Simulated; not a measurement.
**AlClH2O: a reaction over two bond lengths**

Aim: map the energy of AlClH₂O over two coordinates, and find its wells, ridges and stiffness.

The runs use an electronic-structure code; RKS BHLYP-D4/def2-SVP.

## Step 1: Reference run: AlClH₂O, relaxed

input.yaml

```yaml
crystal:
  periodic: [false, false, false]
  atoms:
    - { symbol: Al, position_ang: [0.566904, 0.206254, 0.681124] }
    - { symbol: Cl, position_ang: [0.302135, -1.261412, -1.4561] }
    - { symbol: H, position_ang: [1.636911, -1.157862, -0.312787] }
    - { symbol: O, position_ang: [-0.87201, 1.1283, 0.845502] }
    - { symbol: H, position_ang: [-1.63394, 1.084821, 0.242161] }
basis:
  gaussian: { orbitals: def2-SVP }
hamiltonian:
  xc: { name: BHLYP }
  dispersion: d4
output:
  forces: true
relax:
  f_tol: 0.02
  max_steps: 120
  constraints: [{ distance: [1, 2] }, { distance: [0, 1] }, { distance: [0, 2] }]
  escape_saddle: false
```

On the command line:

```console
$ dft run input.yaml --threads 1 --pin off --max-ram 2560MiB --backend cpu --events-out ev --progress --plain --runs-dir out
```

Output:

```text
Warning: RAYON_NUM_THREADS=1 ignored (pool sized by the plan → 1); use --threads N
The last accepted step is kept in <dir> (removed where the run ends without a failure and the disk answers)
Engine: dft, aarch64-unknown-linux-gnu
Functional definition: BHLYP
  parameter a = 0.5
  exchange = (1 - a)*b88_x + a*exact_x
  correlation = lyp_c
592 factors; integrals over basis functions are off by at most 3.7e-4 eV
mean field evaluation 1: about -21185.6465 eV, gradient 4.8e1 eV
mean field evaluation 2: about -21180.2662 eV, gradient 7.1e1 eV
mean field evaluation 4: about -21190.0846 eV, gradient 2.8e0 eV
mean field evaluation 8: about -21190.1083 eV, gradient 1.1e-1 eV
mean field evaluation 16: about -21190.1084 eV, gradient 2.7e-5 eV
mean field -21190.10837997 eV, -778.7221197926 hartree, gradient 2.7e-5 eV, S^2 0.000000; 0 other end points of the search recorded, 0 dependent functions left out
the calculation of the forces begins
reference -21190.10852485 eV, -778.7221251166 hartree; 20, 20 occupied and 40, 40 virtual orbitals, 592 factors
relax step   1: F+E_penalty+E_count = -21190.23298969 eV  Δ(F+E_penalty+E_count) = +0.000e0 eV  max|allowed force component| = 7.835e-1 eV/Å  Δτ_max = 0.0000 Å  (26 SCF iters, accepted)
  distance Cl 1 - H 2 held at 1.760544 Å   reaction = +1.2589e0 eV/Å
  distance Al 0 - Cl 1 held at 2.606122 Å   reaction = -5.4994e-2 eV/Å
  distance Al 0 - H 2 held at 1.998396 Å   reaction = +1.0200e0 eV/Å
these checks for a lower state are left out or cut short: starts, cluster_reference, orbital_swaps, neighbouring_geometries, increment
592 factors; integrals over basis functions are off by at most 3.6e-4 eV
mean field -21190.12664635 eV, -778.7227910695 hartree, gradient 6.9e-5 eV, S^2 0.000000; 0 other end points of the search recorded, 0 dependent functions left out
the calculation of the forces begins
reference -21190.12679026 eV, -778.7227963582 hartree; 20, 20 occupied and 40, 40 virtual orbitals, 592 factors
relax step   2: F+E_penalty+E_count = -21190.25195141 eV  Δ(F+E_penalty+E_count) = -1.896e-2 eV  max|allowed force component| = 3.321e-1 eV/Å  Δτ_max = 0.0287 Å  (26 SCF iters, accepted)
  distance Cl 1 - H 2 held at 1.760544 Å   reaction = +1.2819e0 eV/Å
  distance Al 0 - Cl 1 held at 2.606122 Å   reaction = -6.2399e-2 eV/Å
  distance Al 0 - H 2 held at 1.998396 Å   reaction = +1.1570e0 eV/Å
these checks for a lower state are left out or cut short: starts, cluster_reference, orbital_swaps, neighbouring_geometries, increment
592 factors; integrals over basis functions are off by at most 3.5e-4 eV
mean field -21190.13220875 eV, -778.7229954840 hartree, gradient 6.9e-5 eV, S^2 0.000000; 0 other end points of the search recorded, 0 dependent functions left out
the calculation of the forces begins
reference -21190.13235246 eV, -778.7230007654 hartree; 20, 20 occupied and 40, 40 virtual orbitals, 592 factors
relax step   3: F+E_penalty+E_count = -21190.25760736 eV  Δ(F+E_penalty+E_count) = -5.656e-3 eV  max|allowed force component| = 1.334e-1 eV/Å  Δτ_max = 0.0134 Å  (26 SCF iters, accepted)
  distance Cl 1 - H 2 held at 1.760544 Å   reaction = +1.2574e0 eV/Å
  distance Al 0 - Cl 1 held at 2.606122 Å   reaction = -8.1573e-2 eV/Å
  distance Al 0 - H 2 held at 1.998396 Å   reaction = +1.3665e0 eV/Å
these checks for a lower state are left out or cut short: starts, cluster_reference, orbital_swaps, neighbouring_geometries, increment
592 factors; integrals over basis functions are off by at most 3.4e-4 eV
mean field -21190.13347715 eV, -778.7230420970 hartree, gradient 6.9e-5 eV, S^2 0.000000; 0 other end points of the search recorded, 0 dependent functions left out
the calculation of the forces begins
reference -21190.13362091 eV, -778.7230473800 hartree; 20, 20 occupied and 40, 40 virtual orbitals, 592 factors
relax step   4: F+E_penalty+E_count = -21190.25887392 eV  Δ(F+E_penalty+E_count) = -1.267e-3 eV  max|allowed force component| = 9.081e-2 eV/Å  Δτ_max = 0.0211 Å  (24 SCF iters, accepted)
  distance Cl 1 - H 2 held at 1.760544 Å   reaction = +1.2542e0 eV/Å
  distance Al 0 - Cl 1 held at 2.606122 Å   reaction = -8.3710e-2 eV/Å
  distance Al 0 - H 2 held at 1.998396 Å   reaction = +1.4113e0 eV/Å
these checks for a lower state are left out or cut short: starts, cluster_reference, orbital_swaps, neighbouring_geometries, increment
592 factors; integrals over basis functions are off by at most 3.4e-4 eV
mean field evaluation 32: about -21190.1312 eV, gradient 1.2e0 eV
mean field -21190.13586788 eV, -778.7231299547 hartree, gradient 6.8e-5 eV, S^2 0.000000; 0 other end points of the search recorded, 0 dependent functions left out
the calculation of the forces begins
reference -21190.13601178 eV, -778.7231352430 hartree; 20, 20 occupied and 40, 40 virtual orbitals, 592 factors
relax step   5: F+E_penalty+E_count = -21190.26101785 eV  Δ(F+E_penalty+E_count) = -2.144e-3 eV  max|allowed force component| = 1.940e-1 eV/Å  Δτ_max = 0.0269 Å  (24 SCF iters, accepted)
  distance Cl 1 - H 2 held at 1.760544 Å   reaction = +1.2463e0 eV/Å
  distance Al 0 - Cl 1 held at 2.606122 Å   reaction = -8.0505e-2 eV/Å
  distance Al 0 - H 2 held at 1.998396 Å   reaction = +1.4084e0 eV/Å
these checks for a lower state are left out or cut short: starts, cluster_reference, orbital_swaps, neighbouring_geometries, increment
592 factors; integrals over basis functions are off by at most 3.4e-4 eV
mean field -21190.13950634 eV, -778.7232636656 hartree, gradient 6.7e-5 eV, S^2 0.000000; 0 other end points of the search recorded, 0 dependent functions left out
the calculation of the forces begins
reference -21190.13965045 eV, -778.7232689615 hartree; 20, 20 occupied and 40, 40 virtual orbitals, 592 factors
relax step   6: F+E_penalty+E_count = -21190.26446446 eV  Δ(F+E_penalty+E_count) = -3.447e-3 eV  max|allowed force component| = 1.620e-1 eV/Å  Δτ_max = 0.0381 Å  (25 SCF iters, accepted)
  distance Cl 1 - H 2 held at 1.760544 Å   reaction = +1.2521e0 eV/Å
  distance Al 0 - Cl 1 held at 2.606122 Å   reaction = -7.5878e-2 eV/Å
  distance Al 0 - H 2 held at 1.998396 Å   reaction = +1.3917e0 eV/Å
these checks for a lower state are left out or cut short: starts, cluster_reference, orbital_swaps, neighbouring_geometries, increment
592 factors; integrals over basis functions are off by at most 3.3e-4 eV
mean field -21190.14276180 eV, -778.7233833014 hartree, gradient 7.3e-5 eV, S^2 0.000000; 0 other end points of the search recorded, 0 dependent functions left out
the calculation of the forces begins
reference -21190.14290636 eV, -778.7233886141 hartree; 20, 20 occupied and 40, 40 virtual orbitals, 592 factors
relax step   7: F+E_penalty+E_count = -21190.26740327 eV  Δ(F+E_penalty+E_count) = -2.939e-3 eV  max|allowed force component| = 7.764e-3 eV/Å  Δτ_max = 0.0722 Å  (25 SCF iters, accepted)
  distance Cl 1 - H 2 held at 1.760544 Å   reaction = +1.2644e0 eV/Å
  distance Al 0 - Cl 1 held at 2.606122 Å   reaction = -7.2202e-2 eV/Å
  distance Al 0 - H 2 held at 1.998396 Å   reaction = +1.3754e0 eV/Å
these checks for a lower state are left out or cut short: starts, cluster_reference, orbital_swaps, neighbouring_geometries, increment
592 factors; integrals over basis functions are off by at most 3.2e-4 eV
mean field -21190.14297173 eV, -778.7233910162 hartree, gradient 6.5e-5 eV, S^2 0.000000; 0 other end points of the search recorded, 0 dependent functions left out
the calculation of the forces begins
reference -21190.14311652 eV, -778.7233963372 hartree; 20, 20 occupied and 40, 40 virtual orbitals, 592 factors
relax step   8: F+E_penalty+E_count = -21190.26741984 eV  Δ(F+E_penalty+E_count) = -1.657e-5 eV  max|allowed force component| = 4.119e-2 eV/Å  Δτ_max = 0.0203 Å  (26 SCF iters, accepted)
  distance Cl 1 - H 2 held at 1.760544 Å   reaction = +1.2559e0 eV/Å
  distance Al 0 - Cl 1 held at 2.606122 Å   reaction = -7.1918e-2 eV/Å
  distance Al 0 - H 2 held at 1.998396 Å   reaction = +1.3762e0 eV/Å
these checks for a lower state are left out or cut short: starts, cluster_reference, orbital_swaps, neighbouring_geometries, increment
592 factors; integrals over basis functions are off by at most 3.2e-4 eV
mean field -21190.14294084 eV, -778.7233898811 hartree, gradient 1.7e-5 eV, S^2 0.000000; 0 other end points of the search recorded, 0 dependent functions left out
the calculation of the forces begins
reference -21190.14308555 eV, -778.7233951990 hartree; 20, 20 occupied and 40, 40 virtual orbitals, 592 factors
relax step   9: F+E_penalty+E_count = -21190.26745219 eV  Δ(F+E_penalty+E_count) = -3.235e-5 eV  max|allowed force component| = 6.108e-4 eV/Å  Δτ_max = 0.0056 Å  (23 SCF iters, accepted)
  distance Cl 1 - H 2 held at 1.760544 Å   reaction = +1.2592e0 eV/Å
  distance Al 0 - Cl 1 held at 2.606122 Å   reaction = -7.2130e-2 eV/Å
  distance Al 0 - H 2 held at 1.998396 Å   reaction = +1.3765e0 eV/Å
592 factors; integrals over basis functions are off by at most 3.2e-4 eV
mean field evaluation 64: about -21190.1424 eV, gradient 2.9e-1 eV
mean field -21190.14294084 eV, -778.7233898811 hartree, gradient 1.7e-5 eV, S^2 0.000000; 1 other end points of the search recorded, 0 dependent functions left out
the calculation of the forces begins
reference -21190.14308555 eV, -778.7233951990 hartree; 20, 20 occupied and 40, 40 virtual orbitals, 592 factors
Total energy: -21190.26759690 eV, -778.7279709069 hartree
Atom 0 at     0.544852     0.193148     0.654460 Å, force     0.773930    -0.888445    -0.603259 eV/Å
Atom 1 at     0.346245    -1.306177    -1.467910 Å, force     0.934699     0.065146     0.771869 eV/Å
Atom 2 at     1.661114    -1.157323    -0.306671 Å, force    -1.709610     0.824057    -0.168325 eV/Å
Atom 3 at    -0.866067     1.085142     0.794929 Å, force     0.000371    -0.000390    -0.000261 eV/Å
Atom 4 at    -1.686144     1.185311     0.325091 Å, force     0.000611    -0.000367    -0.000025 eV/Å
Dipole moment:    -0.111949     0.188901     0.166859 e Å
```

Wall time 16 s (1 thread of Arm Neoverse V1, shared host); peak memory 0.12 GiB.

The steps of the relaxation:

| step | energy from step 1 (eV) | largest force component (eV/Å) |
| --- | --- | --- |
| 1 | 0.0000 | 0.7835 |
| 2 | -0.0190 | 0.3321 |
| 3 | -0.0246 | 0.1334 |
| 4 | -0.0259 | 0.0908 |
| 5 | -0.0280 | 0.1940 |
| 6 | -0.0315 | 0.1620 |
| 7 | -0.0344 | 0.0078 |
| 8 | -0.0344 | 0.0412 |
| 9 | -0.0345 | 0.0006 |

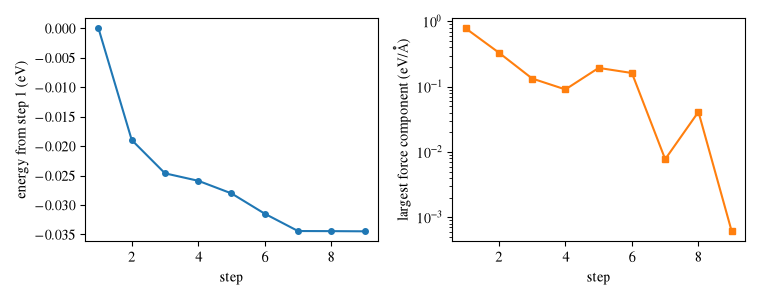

Energy and largest force along the relaxation.

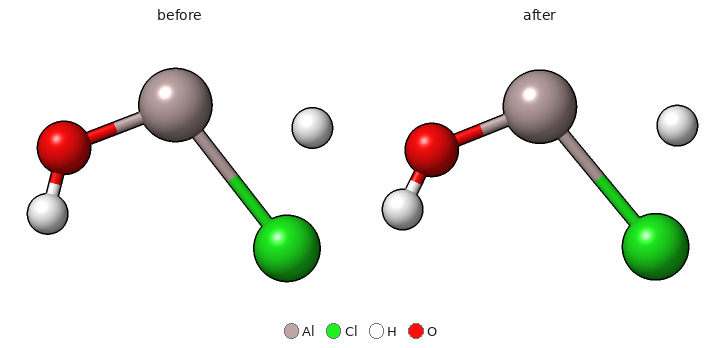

The geometry before (left) and after (right).

Close pairs (by a distance rule), those that changed most:

| bond | before (Å) | after (Å) | change (Å) |
| --- | --- | --- | --- |
| Al1–O4 | 1.717 | 1.675 | -0.042 |
| O4–H5 | 0.973 | 0.950 | -0.022 |
| Al1–Cl2 | 2.606 | 2.606 | +0.000 |

## Step 2: Setting up the map

- distance Cl2–H3 (bond that forms): 13 values from 1.197 to 2.997 Å
- distance Al1–H3 (bond that breaks): 13 values from 1.368 to 2.868 Å

Relaxed at each point: all other coordinates. Energies count from a guessed transition structure relaxed with its forming and breaking bonds held. Points are written as (first, second).

Of the runs on the grid, 3 are shown in the steps below; the others differ only in the two coordinates.

## Step 3: Grid point (1.197 Å, 1.870 Å)

input.yaml

```yaml
crystal:
  periodic: [false, false, false]
  atoms:
    - { symbol: Al, position_ang: [0.666862, 0.245193, 0.801067] }
    - { symbol: Cl, position_ang: [0.781921, -1.604482, -1.540767] }
    - { symbol: H, position_ang: [1.049263, -0.993079, -0.547025] }
    - { symbol: O, position_ang: [-0.81879, 0.995277, 0.715576] }
    - { symbol: H, position_ang: [-1.679256, 1.357194, 0.571049] }
basis:
  gaussian: { orbitals: def2-SVP }
hamiltonian:
  xc: { name: BHLYP }
  dispersion: d4
output:
  forces: true
relax:
  f_tol: 0.02
  max_steps: 50
  escape_saddle: false
  constraints: [{ distance: [1, 2] }, { distance: [0, 2] }]
scf:
  lower_state_search: "off"
```

On the command line:

```console
$ dft run input.yaml --threads 1 --pin off --max-ram 2560MiB --backend cpu --events-out ev --progress --plain --runs-dir out
```

Output:

```text
Warning: RAYON_NUM_THREADS=1 ignored (pool sized by the plan → 1); use --threads N
[... 6 set-up lines as earlier in the session ...]
these checks for a lower state are left out or cut short: stability, starts, cluster_reference, orbital_swaps, neighbouring_geometries, increment
589 factors; integrals over basis functions are off by at most 2.9e-4 eV
mean field evaluation 1: about -21186.3031 eV, gradient 4.9e1 eV
mean field evaluation 2: about -21180.0427 eV, gradient 7.4e1 eV
mean field evaluation 4: about -21190.7658 eV, gradient 1.0e0 eV
mean field evaluation 8: about -21190.7692 eV, gradient 1.2e-2 eV
mean field -21190.76916541 eV, -778.7464032097 hartree, gradient 3.0e-6 eV, S^2 0.000000; 0 other end points of the search recorded, 0 dependent functions left out
the calculation of the forces begins
reference -21190.76930935 eV, -778.7464084992 hartree; 20, 20 occupied and 40, 40 virtual orbitals, 589 factors
relax step   1: F+E_penalty+E_count = -21190.88650657 eV  Δ(F+E_penalty+E_count) = +0.000e0 eV  max|allowed force component| = 1.223e-1 eV/Å  Δτ_max = 0.0000 Å  (13 SCF iters, accepted)
  distance Cl 1 - H 2 held at 1.197000 Å   reaction = -5.0189e0 eV/Å
  distance Al 0 - H 2 held at 1.870000 Å   reaction = -1.8391e0 eV/Å
these checks for a lower state are left out or cut short: stability, starts, cluster_reference, orbital_swaps, neighbouring_geometries, increment
589 factors; integrals over basis functions are off by at most 2.9e-4 eV
mean field evaluation 16: about -21190.7572 eV, gradient 2.4e0 eV
mean field -21190.77137138 eV, -778.7464842775 hartree, gradient 1.0e-6 eV, S^2 0.000000; 0 other end points of the search recorded, 0 dependent functions left out
the calculation of the forces begins
reference -21190.77151460 eV, -778.7464895406 hartree; 20, 20 occupied and 40, 40 virtual orbitals, 589 factors
relax step   2: F+E_penalty+E_count = -21190.88967603 eV  Δ(F+E_penalty+E_count) = -3.169e-3 eV  max|allowed force component| = 3.623e-2 eV/Å  Δτ_max = 0.0532 Å  (18 SCF iters, accepted)
  distance Cl 1 - H 2 held at 1.197000 Å   reaction = -4.9736e0 eV/Å
  distance Al 0 - H 2 held at 1.870000 Å   reaction = -1.8335e0 eV/Å
these checks for a lower state are left out or cut short: stability, starts, cluster_reference, orbital_swaps, neighbouring_geometries, increment
589 factors; integrals over basis functions are off by at most 2.8e-4 eV
mean field -21190.77112677 eV, -778.7464752883 hartree, gradient 8.4e-7 eV, S^2 0.000000; 0 other end points of the search recorded, 0 dependent functions left out
the calculation of the forces begins
reference -21190.77126952 eV, -778.7464805341 hartree; 20, 20 occupied and 40, 40 virtual orbitals, 589 factors
relax step   3: F+E_penalty+E_count = -21190.89033083 eV  Δ(F+E_penalty+E_count) = -6.548e-4 eV  max|allowed force component| = 2.827e-2 eV/Å  Δτ_max = 0.0474 Å  (18 SCF iters, accepted)
  distance Cl 1 - H 2 held at 1.197000 Å   reaction = -4.9317e0 eV/Å
  distance Al 0 - H 2 held at 1.870000 Å   reaction = -1.8184e0 eV/Å
these checks for a lower state are left out or cut short: stability, starts, cluster_reference, orbital_swaps, neighbouring_geometries, increment
589 factors; integrals over basis functions are off by at most 2.8e-4 eV
mean field evaluation 32: about -21190.7713 eV, gradient 3.7e-4 eV
mean field -21190.77128086 eV, -778.7464809511 hartree, gradient 1.3e-6 eV, S^2 0.000000; 0 other end points of the search recorded, 0 dependent functions left out
the calculation of the forces begins
reference -21190.77142366 eV, -778.7464861986 hartree; 20, 20 occupied and 40, 40 virtual orbitals, 589 factors
relax step   4: F+E_penalty+E_count = -21190.89037188 eV  Δ(F+E_penalty+E_count) = -4.105e-5 eV  max|allowed force component| = 1.295e-2 eV/Å  Δτ_max = 0.0080 Å  (14 SCF iters, accepted)
  distance Cl 1 - H 2 held at 1.197000 Å   reaction = -4.9341e0 eV/Å
  distance Al 0 - H 2 held at 1.870000 Å   reaction = -1.8171e0 eV/Å
Total energy: -21190.89051467 eV, -778.7508627128 hartree
Atom 0 at     0.715134     0.259478     0.854502 Å, force    -0.303069     1.190723     1.342797 eV/Å
Atom 1 at     0.711299    -1.552266    -1.523139 Å, force    -1.269014    -2.430510    -4.098940 eV/Å
Atom 2 at     1.019166    -0.962230    -0.528211 Å, force     1.564045     1.247010     2.759825 eV/Å
Atom 3 at    -0.790661     0.960781     0.690594 Å, force     0.006770    -0.012945    -0.012078 eV/Å
Atom 4 at    -1.654938     1.294340     0.506153 Å, force     0.001268     0.005722     0.008396 eV/Å
Dipole moment:    -0.226597     0.203452     0.103707 e Å
Checks for a lower state left out: stability, starts, cluster_reference, orbital_swaps, neighbouring_geometries, increment
```

Run time: 4.7 s. Hardware: 1 thread of Arm Neoverse V1, shared host; peak memory 0.12 GiB.

Relaxation path:

| step | energy from step 1 (eV) | largest force component (eV/Å) |
| --- | --- | --- |
| 1 | 0.0000 | 0.1223 |
| 2 | -0.0032 | 0.0362 |
| 3 | -0.0038 | 0.0283 |
| 4 | -0.0039 | 0.0129 |

Distances of close pairs at the start and the end, largest changes first:

| bond | before (Å) | after (Å) | change (Å) |
| --- | --- | --- | --- |
| Al1–O4 | 1.666 | 1.669 | +0.003 |
| O4–H5 | 0.945 | 0.945 | -0.000 |
| Al1–H3 | 1.870 | 1.870 | +0.000 |
| Cl2–H3 | 1.197 | 1.197 | +0.000 |

On the map this point reads −60 kJ/mol.

[end of part 1 of 2]
